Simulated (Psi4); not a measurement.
**FRb (RbF) at FNO-CCSD(T)/def2-TZVPP (Cholesky decomposition, core potential, Cholesky for correlation, occ tolerance 0.0001)**

Aim: the energy change on altering one bond length of FRb (RbF) at FNO-CCSD(T)/def2-TZVPP (Cholesky decomposition, core potential, Cholesky for correlation, occ tolerance 0.0001), from 2 runs. 

The results are computed with Psi4 1.11.

**1. The system as given**

The species is FRb (2 atoms), typed as a singlet with charge 0. SMILES: `[F][Rb]`. Geometry: a GFN2-xTB relaxation, a rough one for these elements and not checked as a minimum.

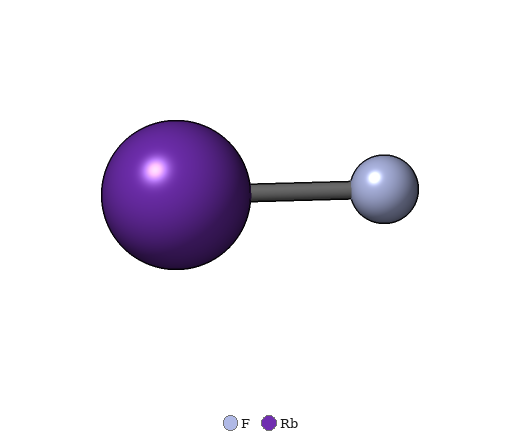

The structure, seen from a chosen angle (fluorine light blue, rubidium purple).

**2. A single-point energy at FNO-CCSD(T)/def2-TZVPP (Cholesky decomposition, core potential, Cholesky for correlation, occ tolerance 0.0001)**

The input, job.py:

```python
import psi4

psi4.set_memory(1600000000)
psi4.set_num_threads(1)
psi4.core.set_output_file('frb.out', False)

geom = psi4.geometry("""
F
Rb 1 2.19759
no_reorient
no_com
""")

psi4.set_options({
    'num_frozen_docc': 1,
    'cc_type': 'cd',
    'scf_type': 'cd',
    'occ_tolerance': 0.0001,
})

e, wfn = psi4.energy('fno-ccsd(t)/def2-TZVPP', molecule=geom, return_wfn=True)
print(f'fno-ccsd(t)/def2-TZVPP energy: {e:.10f} Eh')
```

Started as:

```bash
python job.py
```

frb.out:

```text
=> Loading Basis Set <=

    Name: DEF2-TZVPP
    Role: ORBITAL
    Keyword: BASIS

    !!!  WARNING: ECP capability is in beta. Please check occupations closely.  !!!

         ---------------------------------------------------------
                                   SCF
                              RHF Reference
                        1 Threads,   1525 MiB Core
         ---------------------------------------------------------

  ==> Geometry <==

    Molecular point group: c2v
    Full point group: C_inf_v

    Geometry (in Angstrom), charge = 0, multiplicity = 1:

       Center              X                  Y                   Z               Mass
    ------------   -----------------  -----------------  -----------------  -----------------
         F            0.000000000000     0.000000000000    -1.795793990957    18.998403162730
         RB           0.000000000000     0.000000000000     0.401796009043    84.911789737900

  Running in c2v symmetry.

  Rotational constants: A = ************  B =      0.22484  C =      0.22484 [cm^-1]
  Rotational constants: A = ************  B =   6740.57454  C =   6740.57454 [MHz]
  Nuclear repulsion =   19.504709278923730

  Charge       = 0
  Multiplicity = 1
  Electrons    = 18
  Nalpha       = 9
  Nbeta        = 9

  ==> Algorithm <==

[... 61 lines left out ...]
                        Total Energy        Delta E     RMS |[F,P]|
[... 3 lines left out ...]
   @RHF iter   2:  -123.26394763935043   -6.09038e-02   1.09109e-02 ADIIS/DIIS
[... 2 lines left out ...]
   @RHF iter   5:  -123.31525552197483   -1.19273e-05   1.98064e-05 DIIS
[... 2 lines left out ...]
   @RHF iter   8:  -123.31525642349719   -2.36065e-09   1.87006e-07 DIIS
[... 2 lines left out ...]
  Energy and wave function converged.
[... 30 lines left out ...]
    Nuclear Repulsion Energy =             19.5047092789237304
[... 2 lines left out ...]
    Total Energy =                       -123.3152564235411148
[... 16 lines left out ...]
 Dipole Z            :         27.0920197          -23.7084696            3.3835500
[... 57 lines left out ...]
        r_convergence:                  1.000e-07
[... 25 lines left out ...]
        OS MP2 correlation energy:           -0.271020003929
[... 2 lines left out ...]
      * MP2 total energy:                  -123.682863935611
[... 1 line left out ...]
        OS CCSD correlation energy:          -0.286121994901
        SS CCSD correlation energy:          -0.088141904206
        CCSD correlation energy:             -0.374263899107
      * CCSD total energy:                 -123.689520322648

  Total time for CCSD iterations:       0.67 s (user)
                                        0.15 s (system)
                                           1 s (total)

  Time per iteration:                   0.06 s (user)
                                        0.01 s (system)
                                        0.09 s (total)

	total time  =          1 seconds =       0.02 minutes

        *******************************************************
        *                                                     *
        *                      CCSD(T)                        *
        *                                                     *
        *******************************************************

        Using low-memory algorithm.

        num_threads:                      1
        available memory:        1525.88 mb
        memory requirements:        1.82 mb

        Number of abc combinations: 12341

        Computing (T) correction...

        % complete  total time
              10.0         0 s
              20.0         0 s
              30.0         0 s
              40.0         0 s
              50.0         0 s
              60.0         0 s
              70.0         0 s
              80.0         0 s
              90.0         0 s

        (T) energy                            -0.008817383197

        CCSD(T) correlation energy            -0.383081282304
      * CCSD(T) total energy                -123.698337705845

	total time  =          0 seconds =       0.00 minutes

	total time  =          0 seconds =       0.00 minutes
```

Standard output:

```text
fno-ccsd(t)/def2-TZVPP energy: -123.6983377058 Eh
```

It took 3.3 s on 1 thread of Intel Xeon 6975P-C (Granite Rapids), shared host; peak memory 0.23 GiB.

**3. The distorted shape at the same level**

The input, frb.json:

```json
{
 "schema_name": "qcschema_input",
 "schema_version": 1,
 "molecule": {
  "schema_name": "qcschema_molecule",
  "schema_version": 2,
  "symbols": ["F", "Rb"],
  "geometry": [0.0, 0.0, -1.66108816, 0.0, 0.0, 4.15284323],
  "molecular_charge": 0,
  "molecular_multiplicity": 1,
  "fix_com": true,
  "fix_orientation": true
 },
 "driver": "energy",
 "model": {
  "method": "fno-ccsd(t)",
  "basis": "def2-TZVPP"
 },
 "keywords": {
  "reference": "rhf",
  "num_frozen_docc": 1,
  "cc_type": "cd",
  "scf_type": "cd",
  "occ_tolerance": 0.0001
 }
}
```

Started as:

```bash
psi4 --qcschema frb.json -n 1 --memory 1600MB
```

stdout:

```text
Psi4 1.11 release

   => Loading Basis Set <=

    Name: DEF2-TZVPP
    Role: ORBITAL
    Keyword: BASIS

    !!!  WARNING: ECP capability is in beta. Please check occupations closely.  !!!

         ---------------------------------------------------------
                                   SCF
                              RHF Reference
                        1 Threads,   1525 MiB Core
         ---------------------------------------------------------

  ==> Geometry <==

    Molecular point group: c2v
    Full point group: C_inf_v

    Geometry (in Bohr), charge = 0, multiplicity = 1:

       Center              X                  Y                   Z               Mass
    ------------   -----------------  -----------------  -----------------  -----------------
         F            0.000000000000     0.000000000000    -1.661088160000    18.998403162730
         RB           0.000000000000     0.000000000000     4.152843230000    84.911789737900

  Running in c2v symmetry.

  Rotational constants: A = ************  B =      0.03969  C =      0.03969 [cm^-1]
  Rotational constants: A = ************  B =   1189.82017  C =   1189.82017 [MHz]
  Nuclear repulsion =   13.932052954618715

  Charge       = 0
  Multiplicity = 1
  Electrons    = 18
  Nalpha       = 9
  Nbeta        = 9

  ==> Algorithm <==

[... 61 lines left out ...]
                        Total Energy        Delta E     RMS |[F,P]|
[... 3 lines left out ...]
   @RHF iter   2:  -123.22969414374501   -4.95730e-02   1.16971e-02 ADIIS/DIIS
[... 2 lines left out ...]
   @RHF iter   5:  -123.28931502161826   -1.07506e-05   1.48216e-05 DIIS
[... 2 lines left out ...]
   @RHF iter   8:  -123.28931553798462   -4.11926e-09   2.72895e-07 DIIS
[... 2 lines left out ...]
  Energy and wave function converged.
[... 30 lines left out ...]
    Nuclear Repulsion Energy =             13.9320529546187153
[... 2 lines left out ...]
    Total Energy =                       -123.2893155382709836
[... 16 lines left out ...]
 Dipole Z            :        -17.1340643           22.4257956            5.2917314
[... 57 lines left out ...]
        r_convergence:                  1.000e-07
[... 25 lines left out ...]
        OS MP2 correlation energy:           -0.270329370303
[... 2 lines left out ...]
      * MP2 total energy:                  -123.654770889595
[... 1 line left out ...]
        OS CCSD correlation energy:          -0.285345844037
        SS CCSD correlation energy:          -0.086013477762
        CCSD correlation energy:             -0.371359321798
      * CCSD total energy:                 -123.660674860069

  Total time for CCSD iterations:       0.80 s (user)
                                        0.19 s (system)
                                           1 s (total)

  Time per iteration:                   0.06 s (user)
                                        0.01 s (system)
                                        0.08 s (total)

	total time  =          1 seconds =       0.02 minutes

        *******************************************************
        *                                                     *
        *                      CCSD(T)                        *
        *                                                     *
        *******************************************************

        Using low-memory algorithm.

        num_threads:                      1
        available memory:        1525.88 mb
        memory requirements:        1.82 mb

        Number of abc combinations: 12341

        Computing (T) correction...

        % complete  total time
              10.0         0 s
              20.0         0 s
              30.0         0 s
              40.0         0 s
              50.0         0 s
              60.0         0 s
              70.0         0 s
              80.0         0 s
              90.0         0 s

        (T) energy                            -0.008837732654

        CCSD(T) correlation energy            -0.380197054453
      * CCSD(T) total energy                -123.669512592724

	total time  =          0 seconds =       0.00 minutes

	total time  =          0 seconds =       0.00 minutes

    Psi4 run time: 0:00:02.56
```

The result, in JSON:

```text
{
 "driver": "energy",
 "model": {
  "method": "fno-ccsd(t)",
  "basis": "def2-TZVPP"
 },
 "success": true,
 "return_result": -123.6695125927237,
 "properties": {
  "calcinfo_nbasis": 71,
  "calcinfo_nmo": 71,
  "calcinfo_nalpha": 9,
  "calcinfo_nbeta": 9,
  "calcinfo_natom": 2,
  "nuclear_repulsion_energy": 13.932052954618715,
  "return_energy": -123.6695125927237,
  "scf_one_electron_energy": -209.67682864817962,
  "scf_two_electron_energy": 72.45546015528993,
  "scf_dipole_moment": [0.0, 0.0, 5.291731364554092],
  "scf_total_energy": -123.28931553827098,
  "scf_iterations": 10,
  "mp2_same_spin_correlation_energy": -0.09512598102039847,
  "mp2_opposite_spin_correlation_energy": -0.27032937030318904,
  "mp2_singles_energy": 0.0,
  "mp2_doubles_energy": -0.36545535132358753,
  "mp2_correlation_energy": -0.36545535132358753,
  "mp2_total_energy": -123.65477088959457,
  "ccsd_same_spin_correlation_energy": -0.08601347776170239,
  "ccsd_opposite_spin_correlation_energy": -0.2853458440365188,
  "ccsd_singles_energy": 0.0,
  "ccsd_doubles_energy": -0.3713593217982212,
  "ccsd_correlation_energy": -0.3713593217982212,
  "ccsd_total_energy": -123.66067486006921,
  "ccsd_iterations": 14,
  "ccsd_prt_pr_correlation_energy": -0.3801970544527153,
  "ccsd_prt_pr_total_energy": -123.6695125927237
 }
}
```

Wall time 3.6 s (1 thread of Intel Xeon 6975P-C (Granite Rapids), shared host); peak memory 0.23 GiB.

**4. What came out**

At FNO-CCSD(T)/def2-TZVPP (Cholesky decomposition, core potential, Cholesky for correlation, occ tolerance 0.0001), 1 core orbital frozen:

| quantity | value |
| --- | --- |
| first shape: total energy | -123.69834 Eh |
| first shape: HOMO energy (Hartree–Fock orbitals) | -11.16 eV |
| first shape: LUMO energy (Hartree–Fock orbitals) | -0.06 eV |
| first shape: HOMO–LUMO gap (Hartree–Fock orbitals) | 11.09 eV |
| first shape: correlation energy (1 core orbital frozen) | -383.1 mEh |
| first shape: (T) correction | -8.82 mEh |
| first shape: T1 diagnostic | 0.009 |
| distorted shape: total energy | -123.66951 Eh |
| distorted shape: HOMO energy (Hartree–Fock orbitals) | -9.50 eV |
| distorted shape: LUMO energy (Hartree–Fock orbitals) | -0.53 eV |
| distorted shape: HOMO–LUMO gap (Hartree–Fock orbitals) | 8.98 eV |
| distorted shape: correlation energy (1 core orbital frozen) | -380.2 mEh |
| distorted shape: (T) correction | -8.84 mEh |
| distorted shape: T1 diagnostic | 0.009 |
| energy change with the F1–Rb2 bond stretched from 2.198 to 3.077 Å | 0.784 eV |

In words: With the F1–Rb2 bond stretched from 2.198 to 3.077 Å the energy rises by 0.78 eV (75.7 kJ/mol). The first shape isn't relaxed at this level, so the change isn't measured from a minimum. The triples (first shape) make up 2.3 % of the correlation energy. The triples (distorted shape) make up 2.3 % of the correlation energy.
